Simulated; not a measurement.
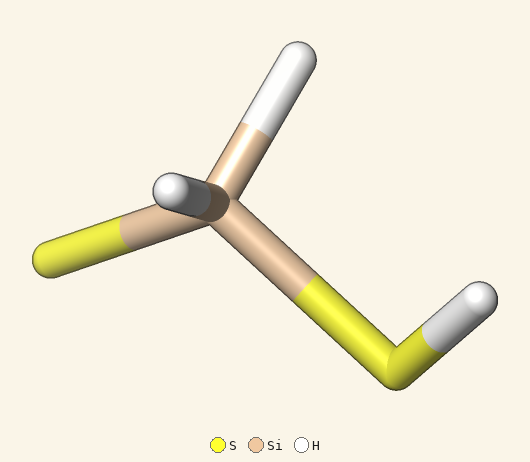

State: charge −1, singlet. The geometry was computed by an optimisation with PBE0-D4/def2-TZVPD. No frequency run is at hand to confirm it as a minimum. Level of theory: RKS PBE0-D4/def2-TZVPPD.

Predict the main results.

The species is H₃S₂Si⁻ (`[S-][SiH2]S`).
- HOMO energy (Kohn–Sham orbital): −1.52 eV

The PBE0-D4/def2-TZVPPD run behind this (6 atoms in its input) took 13 s of wall time on 2 threads of AMD EPYC 7571. The host was shared with other jobs. The program was a development build.
